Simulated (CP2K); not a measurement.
# PM3 run of [B2H2F2]− (SMILES [BH2-]B(F)F)

Aim: the vertical ionisation energy of [B2H2F2]− at PM3, from 2 runs. 

Program for the calculation: CP2K 2026.2.

3 further runs of the same task are left out: 2 that didn't finish, 1 set aside as unsound or not needed.

### Step 1. The molecule

[B2H2F2]− has 6 atoms, charge -1, and is taken as a doublet. As SMILES, `[BH2-]B(F)F`. Geometry: relaxed at GFN2-xTB.

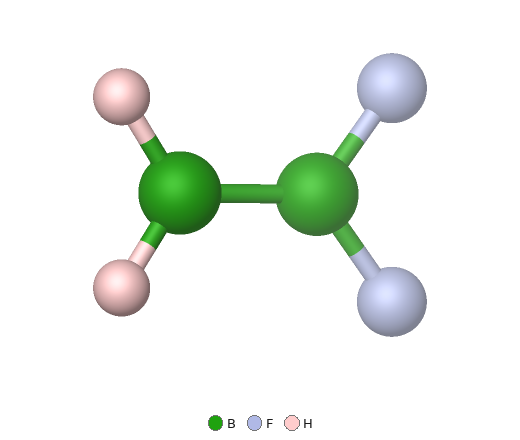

Viewed from a chosen angle; boron green, fluorine light blue, hydrogen pink.

### Step 2. Energy and forces at PM3

The input, calc.inp:

```
&GLOBAL
    PROJECT calc
    RUN_TYPE ENERGY_FORCE
    PRINT_LEVEL MEDIUM
&END GLOBAL
&FORCE_EVAL
    METHOD QUICKSTEP
    &DFT
        CHARGE -1
        MULTIPLICITY 2
        UKS T
        # Quickstep
        &QS
            METHOD PM3
            EPS_DEFAULT 1.0E-10
            &SE
                &COULOMB
                    CUTOFF [angstrom] 50
                    RC_RANGE [angstrom] 0
                &END COULOMB
                &EXCHANGE
                    CUTOFF [angstrom] 50
                    RC_RANGE [angstrom] 0
                &END EXCHANGE
            &END SE
        &END QS
        # cluster boundary conditions
        &POISSON
            PERIODIC NONE
            POISSON_SOLVER ANALYTIC
        &END POISSON
        &SCF
            SCF_GUESS ATOMIC
            EPS_SCF 1.0E-06
            MAX_SCF 40
            &OT
                MINIMIZER DIIS
                PRECONDITIONER FULL_SINGLE_INVERSE
            &END OT
            &OUTER_SCF
                EPS_SCF 1.0E-06
                MAX_SCF 5
            &END OUTER_SCF
        &END SCF
        &PRINT
            &MOMENTS
                PERIODIC F
                REFERENCE COM
                MAX_MOMENT 1
            &END MOMENTS
            &MO_CUBES
                NLUMO 5
                NHOMO -1
                WRITE_CUBE F
            &END MO_CUBES
            &HIRSHFELD OFF
            &END HIRSHFELD
        &END PRINT
    &END DFT
    &SUBSYS
        # vacuum box
        &CELL
            ABC 18.5 19.7 18.2
            PERIODIC NONE
        &END CELL
        &COORD
            SCALED T
            B    0.47974784   0.54099772   0.48521401
            B    0.51259811   0.47036929   0.50761786
            F    0.49467703   0.40577030   0.47861181
            F    0.56628297   0.45751091   0.56131676
            H    0.43371703   0.54790838   0.43868324
            H    0.49786838   0.59422970   0.51258214
        &END COORD
    &END SUBSYS
    &PRINT
        &FORCES ON
        &END FORCES
    &END PRINT
&END FORCE_EVAL
```

Command:

```sh
$ OMP_NUM_THREADS=1 cp2k.psmp -i calc.inp -o calc.out
```

Log:

```text
CP2K| version string:                                       CP2K version 2026.2
[...]
 GLOBAL| Method name                                                        CP2K
[...]
 GLOBAL| Run type                                                   ENERGY_FORCE
[...]
                             - Atoms:                                          6
[...]
                             - Spherical basis functions:                     18
[...]
 Number of electrons:                                                         12
[...]
     1 OT DIIS     0.80E-01    0.0     0.16449165       -35.6681930379 -3.57E+01
[...]
    13 OT DIIS     0.80E-01    0.0     0.00000093       -37.8723545299 -7.02E-11
  *** SCF run converged in    13 steps ***
  Core-core repulsion energy [eV]:                           1031.02054550409594
  Core Hamiltonian energy [eV]:                             -1795.39682667804436
  Two-electron integral energy [eV]:                         -532.36579097923163
  Electronic energy [eV]:                                   -2061.57972216765984
  Total energy [eV]:                                        -1030.55917666356436
  Atomic reference energy [eV]:                              1023.32667144662162
  Heat of formation [kcal/mol]:                              -166.78554571415563
[...]
 SE_DIPOLE| Moment [Debye]         -0.42211606       0.96406275      -0.28610170
 SE_DIPOLE| Derivative [a.u.]       0.00000000       0.00000000       0.00000000
 *** WARNING in qs_scf_post_se.F:140 :: Printing of MO cube files not ***
 *** implemented for Semi-Empirical method.                           ***
 ENERGY| Total FORCE_EVAL ( QS ) energy [hartree]            -37.872354530121235
 FORCES| Atomic forces [hartree/bohr]
 FORCES|   Atom     x               y               z               |f|
 FORCES|      1 -5.21742793E-03  1.20011441E-02 -3.66179765E-03   1.35888843E-02
 FORCES|      2  2.00349074E-02 -4.70440368E-02  1.36510918E-02   5.29234468E-02
 FORCES|      3  6.14300494E-03  3.97448314E-02  1.21499491E-02   4.20120149E-02
 FORCES|      4 -2.86002302E-02  1.27365795E-02 -2.73762176E-02   4.15890721E-02
 FORCES|      5  7.05538195E-03 -6.27020583E-03  6.27477309E-03   1.13343140E-02
 FORCES|      6  5.84363875E-04 -1.11683124E-02 -1.03779874E-03   1.12316387E-02
 FORCES| Sum    -6.93889390E-18  0.00000000E+00  3.05311332E-16
 FORCES| Total atomic force                                       3.05390173E-16
[...]
```

Run time: 1.5 s. Hardware: 1 thread of Arm Neoverse N1, shared host; peak memory 0.14 GiB.

### Step 3. Singlet neutral B2H2F2, same level

The input, molecule.inp:

```
&FORCE_EVAL
   METHOD QUICKSTEP
   &DFT
      # Quickstep
      &QS
         METHOD PM3
         EPS_DEFAULT 1.0E-10
         &SE
            &COULOMB
               CUTOFF [angstrom] 50
               RC_RANGE [angstrom] 0
            &END COULOMB
            &EXCHANGE
               CUTOFF [angstrom] 50
               RC_RANGE [angstrom] 0
            &END EXCHANGE
         &END SE
      &END QS
      # no periodic images
      &POISSON
         PERIODIC NONE
         POISSON_SOLVER ANALYTIC
      &END POISSON
      &SCF
         SCF_GUESS ATOMIC
         EPS_SCF 1.0E-06
         MAX_SCF 80
         &DIAGONALIZATION
            ALGORITHM STANDARD
         &END DIAGONALIZATION
         &MIXING
            METHOD DIRECT_P_MIXING
            ALPHA 0.4
         &END MIXING
      &END SCF
      # extra output
      &PRINT
         &MOMENTS
            PERIODIC F
            REFERENCE COM
            MAX_MOMENT 1
         &END MOMENTS
         &MO ON
            ENERGIES T
            OCCUPATION_NUMBERS T
            NDIGITS 6
            &EACH
               QS_SCF 0
            &END EACH
            ADD_LAST NUMERIC
         &END MO
         &HIRSHFELD OFF
         &END HIRSHFELD
      &END PRINT
   &END DFT
   &SUBSYS
      &CELL
         ABC 18.5 19.7 18.2
         PERIODIC NONE
      &END CELL
      &COORD
         SCALED T
         B    0.47974784   0.54099772   0.48521401
         B    0.51259811   0.47036929   0.50761786
         F    0.49467703   0.40577030   0.47861181
         F    0.56628297   0.45751091   0.56131676
         H    0.43371703   0.54790838   0.43868324
         H    0.49786838   0.59422970   0.51258214
      &END COORD
   &END SUBSYS
   &PRINT
      &FORCES ON
      &END FORCES
   &END PRINT
&END FORCE_EVAL
&GLOBAL
   PROJECT molecule
   RUN_TYPE ENERGY_FORCE
   PRINT_LEVEL MEDIUM
&END GLOBAL
```

Command:

```sh
$ OMP_NUM_THREADS=1 cp2k.psmp -i molecule.inp > molecule.out 2>&1
```

Log:

```text
CP2K| version string:                                       CP2K version 2026.2
[...]
 GLOBAL| Method name                                                        CP2K
[...]
 GLOBAL| Run type                                                   ENERGY_FORCE
[...]
                             - Atoms:                                          6
[...]
                             - Spherical basis functions:                     18
[...]
 Number of electrons:                                                         22
[...]
     1 P_Mix/Diag. 0.40E+00    0.0     0.63357128       -34.7174740259 -3.47E+01
[...]
    17 DIIS/Diag.  0.49E-06    0.0     0.00000068       -37.8311757453 -5.93E-12
  *** SCF run converged in    17 steps ***
  Core-core repulsion energy [eV]:                           1031.02054550409594
  Core Hamiltonian energy [eV]:                             -1766.60131515163380
  Two-electron integral energy [eV]:                         -587.71575060390148
  Electronic energy [eV]:                                   -2060.45919045358460
  Total energy [eV]:                                        -1029.43864494948866
  Atomic reference energy [eV]:                              1023.32667144662162
  Heat of formation [kcal/mol]:                              -140.94546847724797
[...]
 SE_DIPOLE| Moment [Debye]          0.69985089      -1.62321025       0.47736435
 SE_DIPOLE| Derivative [a.u.]       0.00000000       0.00000000       0.00000000
 ENERGY| Total FORCE_EVAL ( QS ) energy [hartree]            -37.831175745275132
 FORCES| Atomic forces [hartree/bohr]
 FORCES|   Atom     x               y               z               |f|
 FORCES|      1 -1.72833411E-02  3.96179732E-02 -1.17536835E-02   4.47933785E-02
 FORCES|      2  4.21122065E-02 -9.77746913E-02  2.86171743E-02   1.10237339E-01
 FORCES|      3  1.18241529E-02  5.99598976E-02  2.09252283E-02   6.45977174E-02
 FORCES|      4 -4.45980971E-02  1.63071828E-02 -4.32113717E-02   6.42038715E-02
 FORCES|      5  1.00821610E-02 -4.39281469E-03  9.63539232E-03   1.46214765E-02
 FORCES|      6 -2.13708210E-03 -1.37175476E-02 -4.21273974E-03   1.45081152E-02
 FORCES| Sum    -4.16333634E-16 -3.33066907E-16 -7.35522754E-16
 FORCES| Total atomic force                                       9.08438760E-16
[...]
```

It took 0.4 s on 1 thread of Arm Neoverse N1, shared host; peak memory 0.14 GiB.

### Step 4. Results

At PM3:

```
                                                         quantity            value
                                  doublet [B2H2F2]−: total energy     -37.87235 Eh
     doublet [B2H2F2]−: heat of formation at this unrelaxed shape  -166.8 kcal/mol
                      doublet [B2H2F2]−: largest force on an atom       2.721 eV/Å
                             singlet neutral B2H2F2: total energy     -37.83118 Eh
                            singlet neutral B2H2F2: dipole moment           1.83 D
                              singlet neutral B2H2F2: HOMO energy        -12.00 eV
singlet neutral B2H2F2: heat of formation at this unrelaxed shape  -140.9 kcal/mol
                 singlet neutral B2H2F2: largest force on an atom       5.669 eV/Å
              vertical detachment energy (to the singlet neutral)         1.121 eV
```

In words: Removing an electron at fixed nuclei costs 1.12 eV (108 kJ/mol). The largest force (doublet [B2H2F2]−) is 2.72 eV/Å: the shape isn't a stationary point for this species at this level. Only the singlet of the ionised species was computed; a triplet could lie lower.
